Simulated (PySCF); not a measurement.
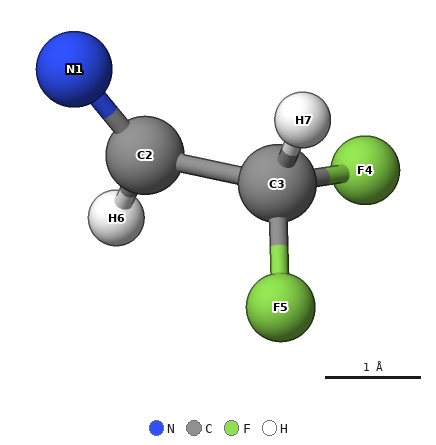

*The structure (ball-and-stick view, seen at a tilt; atoms are numbered from 1 in the order of the input).*

## C2H2F2N: frequency calculation

System: C2H2F2N, multiplicity 2, SMILES [N]=CC(F)F.
Method: BP86/ccECP-cc-pVDZ, UKS, dispersion D3(BJ), core potentials ccecp (PySCF 2.14.0).

The geometry was optimised with BP86/ccECP-cc-pVDZ symmetrised. Figures and captions count atoms from 1; the log counts them from 0 in places.

Input file (job.py)
```python
# [N]=CC(F)F
from pyscf import gto, dft, symm
from pyscf.hessian import thermo

mol = gto.M(
    atom=[
    ('N', (-1.840119, -0.289448, 1.059340)),
    ('C', (-0.668742, 0.126492, 0.868515)),
    ('C', (0.116951, -0.150739, -0.419116)),
    ('F', (1.272086, -0.815849, -0.098254)),
    ('F', (0.463949, 1.045689, -0.992346)),
    ('H', (-0.114067, 0.731602, 1.629252)),
    ('H', (-0.461887, -0.752567, -1.148856)),
],
    ecp='ccecp',
    basis='ccecp-cc-pvdz',
    max_memory=1860,
    spin=1,
    verbose=3,
    charge=0,
)

ks = dft.UKS(mol)
ks.xc = 'bp86'
ks.max_cycle = 100
ks.disp = 'd3bj'
ks.kernel()
if not ks.converged:
    ks = ks.newton().run(ks.mo_coeff, ks.mo_occ)

e_final = ks.e_tot
print('E = %.10f Eh' % e_final)
hess = ks.Hessian().kernel()
modes = thermo.harmonic_analysis(mol, hess)
thermo.dump_normal_mode(mol, modes)
symm.geom.TOLERANCE = 1e-3  # for the symmetry number
th = thermo.thermo(ks, modes['freq_au'], 200, 101325)
thermo.dump_thermo(mol, th)
```

Hardware: 1 thread of Arm Neoverse N1, 24 GiB of memory available, shared host.

Launch command:
```bash
OMP_NUM_THREADS=1 python job.py
```

Output
```
WARN: HOMO -0.266304508011825 >= LUMO -0.266304508011825

converged SCF energy = -71.141471282815  <S^2> = 0.75653379  2S+1 = 2.0065232
E = -71.1414712828 Eh

WARN: DFTD3 does not support analytical Hessian, using finite difference

WARN: Mole.unit (angstrom) is changed to Bohr

Mode                                 0                   1                   2
Irrep
Freq [cm^-1]                       94.1776            325.9920            336.1753
Reduced mass [au]                   4.8674              2.7541              5.5922
Force const [Dyne/A]                0.0254              0.1724              0.3724
Char temp [K]                     135.5005            469.0299            483.6814
Normal mode                   x     y     z       x     y     z       x     y     z
       0   N                 0.06 -0.14  0.07   -0.01  0.02 -0.01   -0.05  0.05  0.15
       1   C                -0.04  0.10 -0.05   -0.04  0.09 -0.04   -0.05 -0.08 -0.12
       2   C                -0.02  0.05 -0.02    0.03 -0.07  0.03    0.01 -0.04 -0.10
       3   F                -0.08 -0.03  0.03    0.07 -0.04 -0.07    0.02  0.03  0.02
       4   F                 0.08  0.02 -0.02   -0.05 -0.01  0.10    0.03  0.01  0.03
       5   H                -0.14  0.31 -0.15   -0.20  0.47 -0.23    0.06 -0.07 -0.20
       6   H                -0.03  0.08 -0.04    0.03 -0.07  0.03    0.14 -0.04 -0.21
Mode                                 3                   4                   5
Irrep
Freq [cm^-1]                      415.9347            581.2577            808.2934
Reduced mass [au]                   8.0922              9.8765              1.9616
Force const [Dyne/A]                0.8248              1.9660              0.7551
Char temp [K]                     598.4374            836.3004           1162.9543
Normal mode                   x     y     z       x     y     z       x     y     z
       0   N                -0.10 -0.02  0.05    0.06  0.00 -0.04   -0.02  0.04 -0.02
       1   C                -0.09  0.00  0.08    0.05  0.01 -0.02    0.07 -0.16  0.08
       2   C                -0.00  0.02  0.05   -0.10 -0.05 -0.02    0.00 -0.01  0.00
       3   F                 0.05  0.06 -0.09   -0.05  0.12 -0.02   -0.04  0.02  0.01
       4   F                 0.10 -0.06 -0.04    0.04 -0.10  0.08    0.02  0.03 -0.03
       5   H                -0.17 -0.00  0.14    0.14  0.01 -0.09   -0.25  0.57 -0.27
       6   H                -0.07  0.02  0.10   -0.11 -0.05 -0.01   -0.02  0.04 -0.02
Mode                                 6                   7                   8
Irrep
Freq [cm^-1]                      972.6609           1057.3731           1068.0903
Reduced mass [au]                   4.7947              6.6078              3.6167
Force const [Dyne/A]                2.6726              4.3528              2.4310
Char temp [K]                    1399.4424           1521.3245           1536.7442
Normal mode                   x     y     z       x     y     z       x     y     z
       0   N                 0.03  0.02  0.02    0.00 -0.01  0.00    0.01  0.01  0.01
       1   C                 0.02 -0.07 -0.17   -0.01  0.02 -0.01   -0.00  0.01  0.03
       2   C                 0.03  0.09  0.15    0.07 -0.19  0.09    0.18  0.03 -0.07
       3   F                -0.03  0.01 -0.02   -0.08  0.04 -0.03   -0.08  0.03 -0.02
       4   F                -0.01 -0.03 -0.00    0.03  0.09 -0.03   -0.04 -0.07  0.03
       5   H                -0.22 -0.08  0.02    0.05 -0.09  0.04   -0.27 -0.00  0.25
       6   H                -0.10  0.08  0.26    0.09 -0.23  0.11    0.26  0.03 -0.14
Mode                                 9                  10                  11
Irrep
Freq [cm^-1]                     1152.3145           1316.7380           1322.3021
Reduced mass [au]                   1.3630              1.3160              1.1585
Force const [Dyne/A]                1.0663              1.3443              1.1934
Char temp [K]                    1657.9240           1894.4928           1902.4983
Normal mode                   x     y     z       x     y     z       x     y     z
       0   N                -0.05 -0.03 -0.01    0.03  0.01 -0.00    0.00 -0.00  0.00
       1   C                -0.03 -0.00  0.02    0.01  0.00 -0.00   -0.01  0.01 -0.01
       2   C                 0.08  0.07  0.07   -0.10  0.00  0.10    0.04 -0.08  0.04
       3   F                -0.03  0.00 -0.02    0.00 -0.01 -0.02    0.01  0.01  0.01
       4   F                -0.01 -0.03 -0.00    0.00 -0.01 -0.02   -0.01 -0.01 -0.01
       5   H                 0.65  0.04 -0.49   -0.12 -0.01  0.09    0.01 -0.02  0.01
       6   H                 0.20  0.08 -0.02    0.66  0.05 -0.53   -0.35  0.77 -0.36
Mode                                12                  13                  14
Irrep
Freq [cm^-1]                     1685.2685           2933.0847           3026.5537
Reduced mass [au]                  10.7845              1.0828              1.0890
Force const [Dyne/A]               18.0463              5.4885              5.8774
Char temp [K]                    2424.7261           4220.0558           4354.5369
Normal mode                   x     y     z       x     y     z       x     y     z
       0   N                -0.16 -0.06  0.03    0.00 -0.00 -0.00   -0.00 -0.00  0.00
       1   C                 0.20  0.07 -0.04   -0.04 -0.04 -0.05   -0.00 -0.00 -0.00
       2   C                -0.00 -0.00 -0.00   -0.00  0.00  0.00   -0.04 -0.04 -0.06
       3   F                -0.00  0.00  0.00    0.00 -0.00  0.00   -0.00  0.00  0.00
       4   F                -0.00 -0.00  0.00    0.00  0.00 -0.00    0.00 -0.00  0.00
       5   H                 0.01  0.06  0.10    0.47  0.52  0.65    0.01  0.02  0.03
       6   H                 0.03 -0.00 -0.03   -0.02 -0.02 -0.02    0.49  0.52  0.63
temperature 200.0000 [K]
pressure 101325.00 [Pa]
Rotational constants [GHz] 9.18786 3.97107 3.05014
Symmetry number 1
Zero-point energy (ZPE) 0.03895 [Eh]   102258.082 [J/mol]
                           tot       elec      trans        rot        vib
Entropy [J/mol/K]       282.242      5.763    154.789    101.593     20.097
Cv [J/mol/K]             51.903      0.000     12.472     12.472     26.959
Cp [J/mol/K]             60.217      0.000     20.786     12.472     26.959
Internal energy [J/mol]                      2494.338   2494.338 104655.749
Internal energy [Eh]   -71.09971  -71.14147
Enthalpy [J/mol]                             4157.230   2494.338 104655.749
Enthalpy [Eh]          -71.09908
Gibbs free energy [J/mol]                  -26800.479 -17824.298 100636.422
Gibbs free energy [Eh] -71.12058
```

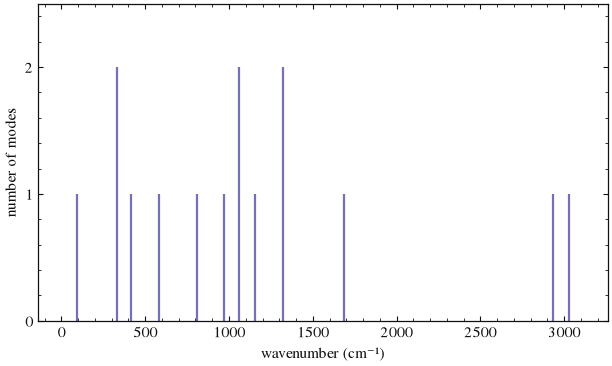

*Harmonic vibrational wavenumbers from the force constants; neighbouring modes closer than 13 cm⁻¹ are counted in one stick.*

15 modes from 94 to 3027 cm⁻¹, none imaginary.

Summary

```csv
quantity,value
outcome,converged
total energy,−71.141471 hartree
dispersion energy,−0.005673 hartree
basis functions,75
⟨S²⟩,0.757
zero-point energy,0.038948 hartree
dipole moment,0.55 D
"wavenumbers, lowest and highest",94 and 3027 cm⁻¹
wall time,11 min
peak memory,1.2 GiB
```
